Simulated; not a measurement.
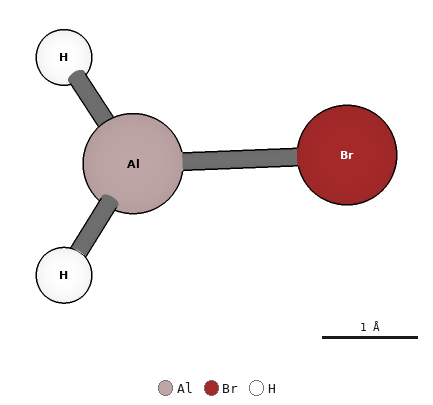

**Figure 1.** The structure as given in the input (ball-and-stick view, seen at a tilt). Sticks mark near contacts.

## Single-point calculation, with input and output: AlH$_{2}$Br

System: AlH$_{2}$Br.
Method: B3LYP/def2-SVPD, RKS, dispersion D3(BJ).

### Input
```yaml
crystal:
  periodic: [false, false, false]
  atoms:
    - {symbol: Al, position_ang: [-0.162120, -0.049650, -0.105250]}
    - {symbol: Br, position_ang: [1.671080, 0.511650, 1.084750]}
    - {symbol: H, position_ang: [-0.575420, -1.569750, -0.134150]}
    - {symbol: H, position_ang: [-0.933520, 1.107750, -0.845350]}
basis:
  gaussian:
    orbitals: def2-SVPD
hamiltonian:
  xc: {name: B3LYP}
  dispersion: d3bj
```

Machine: 1 thread of Intel Xeon @ 2.50GHz (Skylake/Cascade Lake), 189 GiB of memory available, shared host.

Command:
```bash
dft run molecule.yaml --threads 1 --pin off --max-ram 2610MiB --events-out events.jsonl --progress --plain --runs-dir runs
```

### Log
```
Functional definition: B3LYP
  name "B3LYP"
  parameter a0 = 0.2
  parameter ax = 0.72
  parameter ac = 0.81
  exchange = (1 - a0 - ax)*slater_x + ax*b88_x + a0*exact_x
  correlation = (1 - ac)*vwn_rpa_c + ac*lyp_c
763 factors; integrals over basis functions are off by at most 9.4e-4 eV
mean field evaluation 1: about -76667.5182 eV, gradient 1.3e1 eV
mean field evaluation 2: about -76667.8588 eV, gradient 9.0e0 eV
mean field evaluation 4: about -76668.1001 eV, gradient 1.5e-1 eV
mean field evaluation 8: about -76668.1100 eV, gradient 2.4e-2 eV
mean field -76668.10999305 eV, -2817.5010747331 hartree, gradient 2.8e-5 eV, S^2 0.000000; 0 other end points of the search recorded, 0 dependent functions left out
reference -76668.11023384 eV, -2817.5010835820 hartree; 25, 25 occupied and 56, 56 virtual orbitals, 763 factors
Total energy: -76668.22438777 eV, -2817.5052786614 hartree
```

### Summary

- outcome: converged
- total energy: −2817.505279 hartree
- SCF energy: −2817.501084 hartree
- dispersion energy: −0.004195 hartree
- basis functions: 81
- SCF solution under orbital rotations: stable
- wall time: 3.6 s
- peak memory: 0.15 GiB
